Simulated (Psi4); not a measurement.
# PBE0/6-31G(d) (spherical functions) run of CH3F3Si (SMILES C[Si](F)(F)F)

Aim: the energy change on altering one bond length of CH3F3Si at PBE0/6-31G* (spherical functions), from 2 runs. 

The results are computed with Psi4 1.11.

1 further run of the same task is left out (set aside as unsound or not needed).

## 1. The system as given

The species is CH3F3Si (8 atoms), meant as a singlet with charge 0. SMILES: `C[Si](F)(F)F`. The coordinates come from a PBE0-D4/def2-TZVP relaxation.

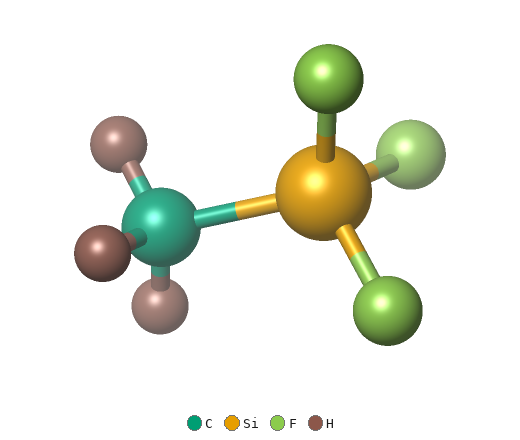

The structure, seen from a chosen angle (carbon teal, silicon amber, fluorine green, hydrogen brown).

## 2. A single-point energy at PBE0/6-31G(d) (spherical functions)

ch3f3si.json

```json
{
 "schema_name": "qcschema_input",
 "schema_version": 1,
 "molecule": {
  "schema_name": "qcschema_molecule",
  "schema_version": 2,
  "symbols": ["C", "Si", "F", "F", "F", "H", "H", "H"],
  "geometry": [-1.52179645, -0.34525296, 0.99021649, 1.32809952, 0.26739625, -0.862471, 3.72918553, -1.03405814, 0.33863892, 1.07601006, -0.76155963, -3.65170676, 1.91618229, 3.18607825, -1.05408923, -1.89388352, -2.37198423, 1.09509629, -1.30447794, 0.37775625, 2.9103672, -3.15546468, 0.57390982, 0.1283124],
  "molecular_charge": 0,
  "molecular_multiplicity": 1,
  "fix_symmetry": "c1"
 },
 "driver": "energy",
 "model": {
  "method": "pbe0",
  "basis": "6-31G*"
 },
 "keywords": {
  "reference": "rks",
  "puream": true,
  "e_convergence": 1e-09,
  "d_convergence": 1e-08,
  "scf_type": "pk",
  "dft_radial_points": 99,
  "dft_spherical_points": 590,
  "scf_properties": ["MULLIKEN_CHARGES", "DIPOLE", "WIBERG_LOWDIN_INDICES"]
 }
}
```

On the command line:

```
$ psi4 --qcschema ch3f3si.json -n 1 --memory 1600MB
```

stdout:

```text
[...]
  Running in c1 symmetry.
[...]
  Nuclear repulsion =  263.834403678802005
[...]
  Multiplicity = 1
[...]
  Nalpha       = 25
  Nbeta        = 25
[...]
    Number of basis functions: 80
[...]
   @RKS iter   1:  -628.44952059260527   -4.60260e-01   9.05126e-03 ADIIS/DIIS
[...]
   @RKS iter  10:  -628.66121573592034   -4.54747e-13   8.62221e-09 DIIS
[...]
    Orbital Energies [Eh]
    ---------------------
    Doubly Occupied:
       1A    -66.352028     2A    -24.782844     3A    -24.782817
       4A    -24.782799     5A    -10.235577     6A     -5.421034
       7A     -3.756798     8A     -3.756797     9A     -3.752956
      10A     -1.248729    11A     -1.220327    12A     -1.220303
      13A     -0.751991    14A     -0.590089    15A     -0.522394
      16A     -0.522384    17A     -0.495661    18A     -0.466416
      19A     -0.466409    20A     -0.454600    21A     -0.454586
      22A     -0.427685    23A     -0.427668    24A     -0.424761
      25A     -0.375261
[...]
  @RKS Final Energy:  -628.66121573592034
   => Energetics <=
    Nuclear Repulsion Energy =            263.8344036788020048
    One-Electron Energy =               -1398.0469856572501612
    Two-Electron Energy =                 549.9459642606632315
    DFT Exchange-Correlation Energy =     -44.3945980181352908
    Empirical Dispersion Energy =           0.0000000000000000
    VV10 Nonlocal Energy =                  0.0000000000000000
    Total Energy =                       -628.6612157359203366
[...]
 Multipole Moments:
 ------------------------------------------------------------------------------------
     Multipole            Electronic (a.u.)      Nuclear  (a.u.)        Total (a.u.)
 ------------------------------------------------------------------------------------
 L = 1.  Multiply by 2.5417464519 to convert [e a0] to [Debye]
 Dipole X            :          5.7354653           -6.4951306           -0.7596653
 Dipole Y            :          1.2330620           -1.3962588           -0.1631968
 Dipole Z            :         -3.7287720            4.2228542            0.4940822
 Magnitude           :                                                    0.9207832
[...]
  Mulliken Charges: (a.u.)
   Center  Symbol    Alpha    Beta     Spin     Total
       1     C     3.41075  3.41075  0.00000 -0.82149
       2    SI     6.34329  6.34329  0.00000  1.31342
       3     F     4.69433  4.69433  0.00000 -0.38866
       4     F     4.69434  4.69434  0.00000 -0.38868
       5     F     4.69433  4.69433  0.00000 -0.38865
       6     H     0.38766  0.38766  0.00000  0.22469
       7     H     0.38766  0.38766  0.00000  0.22468
       8     H     0.38765  0.38765  0.00000  0.22470
   Total alpha = 25.00000, Total beta = 25.00000, Total charge = -0.00000
[...]
```

The result, in JSON:

```text
{
 "driver": "energy",
 "model": {
  "method": "pbe0",
  "basis": "6-31G*"
 },
 "success": true,
 "return_result": -628.6612157359203,
 "properties": {
  "calcinfo_nbasis": 80,
  "calcinfo_nmo": 80,
  "calcinfo_nalpha": 25,
  "calcinfo_nbeta": 25,
  "calcinfo_natom": 8,
  "nuclear_repulsion_energy": 263.834403678802,
  "return_energy": -628.6612157359203,
  "scf_one_electron_energy": -1398.0469856572502,
  "scf_two_electron_energy": 549.9459642606632,
  "scf_xc_energy": -44.39459801813529,
  "scf_dipole_moment": [-0.759665262932887, -0.16319684665499867, 0.49408217169272994],
  "scf_total_energy": -628.6612157359203,
  "scf_iterations": 10
 }
}
```

It took 13 s on 1 thread of Intel Xeon Platinum 8488C (Sapphire Rapids), shared host; peak memory 1.1 GiB.

## 3. The distorted shape: energy and forces at PBE0/6-31G(d) (spherical functions)

run.py

```python
import psi4

psi4.set_memory('1600 MB')
psi4.set_num_threads(1)
psi4.core.set_output_file('ch3f3si.out', False)

molecule = psi4.geometry("""
0 1
C
Si 1 1.827746
F 2 2.8419 1 111.75966
F 2 1.578877 1 111.75029 3 119.99737
F 2 1.578799 4 107.09675 1 -122.69605
H 1 1.091836 2 110.50576 5 179.89983
H 1 1.091818 6 108.41558 2 -121.23316
H 1 1.091775 7 108.42554 6 117.51919
symmetry c1
""")

options = {'basis': '6-31G*', 'reference': 'rks', 'puream': True, 'e_convergence': 1e-09, 'd_convergence': 1e-08, 'scf_type': 'pk', 'dft_radial_points': 99, 'dft_spherical_points': 590}
psi4.set_options(options)

e, wfn = psi4.gradient("pbe0", return_wfn=True)
psi4.oeprop(wfn, "DIPOLE", "LOWDIN_CHARGES", "MULLIKEN_CHARGES", title="PBE0")
print('gradient / Eh bohr^-1')
print(e.np.round(6))
print(f'energy = {wfn.energy():.10f} Eh')
```

On the command line:

```
$ python run.py
```

ch3f3si.out, shortened:

```text
[...]
  Running in c1 symmetry.
[...]
  Nuclear repulsion =  231.088415320342364
[...]
  Multiplicity = 1
[...]
  Nalpha       = 25
  Nbeta        = 25
[...]
    Number of basis functions: 80
[...]
   @RKS iter   1:  -628.12538378096019   -5.58150e-01   1.06849e-02 ADIIS/DIIS
[...]
   @RKS iter  14:  -628.45715896621630   -1.93268e-12   6.02580e-09 DIIS
[...]
  @RKS Final Energy:  -628.45715896621630
   => Energetics <=
    Nuclear Repulsion Energy =            231.0884153203423637
    One-Electron Energy =               -1332.1134393453417033
    Two-Electron Energy =                 516.8217880979786969
    DFT Exchange-Correlation Energy =     -44.2539230391956337
    Empirical Dispersion Energy =           0.0000000000000000
    VV10 Nonlocal Energy =                  0.0000000000000000
    Total Energy =                       -628.4571589662162978
[...]
  -Total Gradient:
     Atom            X                  Y                   Z
    ------   -----------------  -----------------  -----------------
       1       -0.000007011996     0.013009646870     0.007672859347
       2       -0.000062245488     0.038452369544    -0.018431888020
       3        0.000000629980    -0.060405564545     0.024517083277
       4       -0.004926724341     0.005514103551    -0.005231073973
       5        0.004978126810     0.005491604765    -0.005249426688
       6       -0.000923701542     0.001163338148     0.000209513824
       7        0.000930986839     0.001163074763     0.000236476245
       8        0.000009939213    -0.004382433184    -0.003764963428
[...]
 Multipole Moments:
 ------------------------------------------------------------------------------------
     Multipole            Electronic (a.u.)      Nuclear  (a.u.)        Total (a.u.)
[...]
  Mulliken Charges: (a.u.)
   Center  Symbol    Alpha    Beta     Spin     Total
       1     C     3.40257  3.40257  0.00000 -0.80513
       2    SI     6.40708  6.40708  0.00000  1.18584
       3     F     4.72231  4.72231  0.00000 -0.44461
       4     F     4.67559  4.67559  0.00000 -0.35118
       5     F     4.67558  4.67558  0.00000 -0.35116
       6     H     0.37158  0.37158  0.00000  0.25685
       7     H     0.37156  0.37156  0.00000  0.25687
       8     H     0.37374  0.37374  0.00000  0.25252
   Total alpha = 25.00000, Total beta = 25.00000, Total charge = -0.00000
[...]
```

On the terminal:

```text
gradient / Eh bohr^-1
[[-7.0000e-06  1.3010e-02  7.6730e-03]
 [-6.2000e-05  3.8452e-02 -1.8432e-02]
 [ 1.0000e-06 -6.0406e-02  2.4517e-02]
 [-4.9270e-03  5.5140e-03 -5.2310e-03]
 [ 4.9780e-03  5.4920e-03 -5.2490e-03]
 [-9.2400e-04  1.1630e-03  2.1000e-04]
 [ 9.3100e-04  1.1630e-03  2.3600e-04]
 [ 1.0000e-05 -4.3820e-03 -3.7650e-03]]
energy = -628.4571589662 Eh
```

It took 19 s on 1 thread of Intel Xeon Platinum 8488C (Sapphire Rapids), shared host; peak memory 1.1 GiB.

## 4. Summary of results

Level: PBE0/6-31G* (spherical functions).

| quantity | value |
| --- | --- |
| first shape: total energy | -628.66122 Eh |
| first shape: dipole moment | 2.34 D |
| first shape: HOMO energy | -10.21 eV |
| first shape: LUMO energy | 1.73 eV |
| first shape: HOMO–LUMO gap | 11.95 eV |
| distorted shape: total energy | -628.45716 Eh |
| distorted shape: dipole moment | 6.18 D |
| distorted shape: HOMO energy | -7.49 eV |
| distorted shape: LUMO energy | -3.53 eV |
| distorted shape: HOMO–LUMO gap | 3.96 eV |
| distorted shape: largest force on an atom | 3.352 eV/Å |
| energy change with the Si2–F3 bond stretched from 1.579 to 2.842 Å | 5.553 eV |

What this shows: One bond (distorted shape) is far stretched, which a spin-restricted single reference describes badly; a broken-symmetry solution may lie lower. With the Si2–F3 bond stretched from 1.579 to 2.842 Å the energy rises by 5.55 eV (536 kJ/mol). The first shape isn't relaxed at this level, so the change isn't measured from a minimum. A restricted reference can't describe the breaking bond well at this length. Mulliken charges (first shape) run from -0.82 on C1 to +1.31 on Si2.
